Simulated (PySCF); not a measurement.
# Frequency calculation, with input and output: CoNF2

CoNF2, multiplicity 3, computed with UKS-based PBE0, Co def2-TZVP, N def2-TZVP, F def2-TZVP; non-relativistic Hamiltonian; density fitting (PySCF 2.14.0).

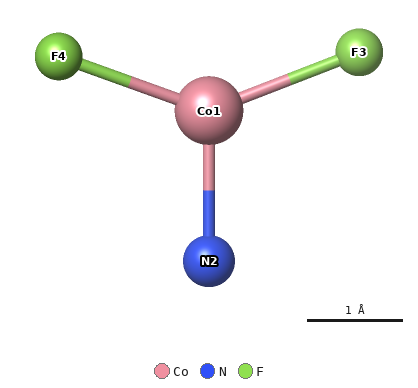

**Figure 1.** The structure as given in the input (ball-and-stick view, seen at a tilt; atoms are numbered from 1 in the order of the input). Sticks mark near contacts.

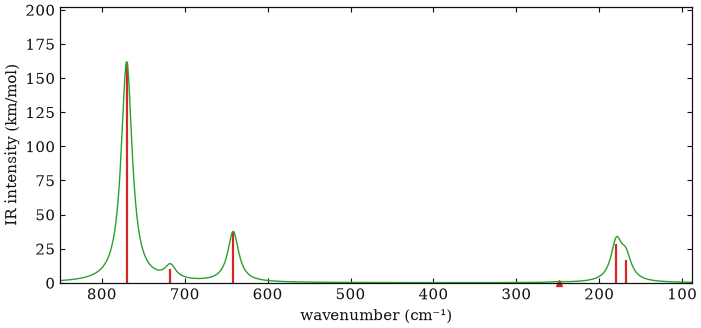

**Figure 2.** Harmonic infrared spectrum, unscaled: sticks (degenerate modes added up, dark ones marked on the axis) with a Lorentzian envelope of 16 cm⁻¹ full width, scaled to the tallest stick. 6 modes from 168 to 770 cm⁻¹, none imaginary. The strongest line is at 770 cm⁻¹ (162 km/mol). All modes, in cm⁻¹ (km/mol): 168 (16.5), 179 (28), 249 (0.4), 642 (37), 717 (10.0), 770 (162).

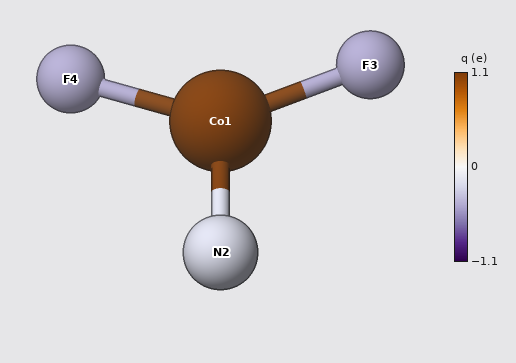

**Figure 3.** Mulliken charges, as the colour of each atom (ball-and-stick view, seen at a tilt; atoms are numbered from 1 in the order of the input). By element: Co +1.09, N −0.18 and F −0.45 e.

The input and output of the run follow.

**Input**
```python
from pyscf import gto, scf, dft
mol = gto.M(atom='''
Co     0.001883    -0.000000     0.000000
N      1.591928    -0.000001     0.000000
F     -0.591412     1.603784     0.000000
F     -0.591414    -1.603784     0.000000''',
    basis={'Co': 'def2-TZVP', 'N': 'def2-TZVP', 'F': 'def2-TZVP'},
    charge=0, spin=2)
mf = dft.UKS(mol, xc='PBE0')
mf.grids.atom_grid = (75, 302)
aux = {'Co': 'def2-universal-JKFIT', 'N': 'def2-universal-JKFIT', 'F': 'def2-universal-JKFIT'}
mf = mf.density_fit(auxbasis=aux)
mf.conv_tol = 1e-09
mf.diis_space = 10
mf.max_cycle = 60
mf.verbose = 4
mf.kernel()
```

The script is an equivalent of the set-up of the self-consistent field. The run itself was carried out by a driver, which started from the orbitals of the step before it where there was one and computed the further properties.

Run as:
```bash
OMP_NUM_THREADS=4 python axn.py task.json out
```

**Output**
```
init E= -1636.75685667437
  alpha nocc = 27  HOMO = -0.344859508865029  LUMO = -0.155465441301152
  beta  nocc = 25  HOMO = -0.366248714106509  LUMO = -0.163039172070721
  HOMO = -0.344859508865  LUMO = -0.163039172071  gap/eV = 4.94758
cycle= 1 E= -1636.75685667143  delta_E= 2.94e-09  |g|= 0.000113  |ddm|= 3.86e-05
  alpha nocc = 27  HOMO = -0.344863778601133  LUMO = -0.155416104817182
  beta  nocc = 25  HOMO = -0.366209601204447  LUMO = -0.163027563591639
  HOMO = -0.344863778601  LUMO = -0.163027563592  gap/eV = 4.94802
cycle= 2 E= -1636.75685657663  delta_E= 9.48e-08  |g|= 0.000641  |ddm|= 0.000218
  alpha nocc = 27  HOMO = -0.3448602602751  LUMO = -0.155458045170126
  beta  nocc = 25  HOMO = -0.36624282491733  LUMO = -0.163037493812448
  HOMO = -0.344860260275  LUMO = -0.163037493812  gap/eV = 4.94765
cycle= 3 E= -1636.75685667447  delta_E= -9.78e-08  |g|= 1.11e-06  |ddm|= 0.000185
  alpha nocc = 27  HOMO = -0.344860298386019  LUMO = -0.155458011486615
  beta  nocc = 25  HOMO = -0.366242813225503  LUMO = -0.163037516762285
  HOMO = -0.344860298386  LUMO = -0.163037516762  gap/eV = 4.94765
cycle= 4 E= -1636.75685667448  delta_E= -1.36e-12  |g|= 8.11e-07  |ddm|= 1.06e-06
  alpha nocc = 27  HOMO = -0.344860216559801  LUMO = -0.155457855987426
  beta  nocc = 25  HOMO = -0.366242657321118  LUMO = -0.163037393995662
  HOMO = -0.34486021656  LUMO = -0.163037393996  gap/eV = 4.94765
Extra cycle  E= -1636.75685667448  delta_E= -4.09e-12  |g|= 1.5e-06  |ddm|= 1.65e-06
converged SCF energy = -1636.75685667448  <S^2> = 2.6600807  2S+1 = 3.4117917
```

**Key numbers**

- outcome: converged
- total energy: −1636.756857 hartree
- ⟨S²⟩: 2.660
- zero-point energy: 0.006207 hartree
- dipole moment: 0.82 D
- wavenumbers, lowest and highest: 168 and 770 cm⁻¹
- hardware: 4 threads of Arm Neoverse V2, 24 GiB of memory available, shared host
- wall time: 1.7 min (CPU time 5.4 min)
- peak memory: 1.6 GiB

**Remarks**

Checks after the run noted: spin contamination. ⟨S²⟩ is 2.66 against 2.00 for a pure state: the solution is spin-contaminated.
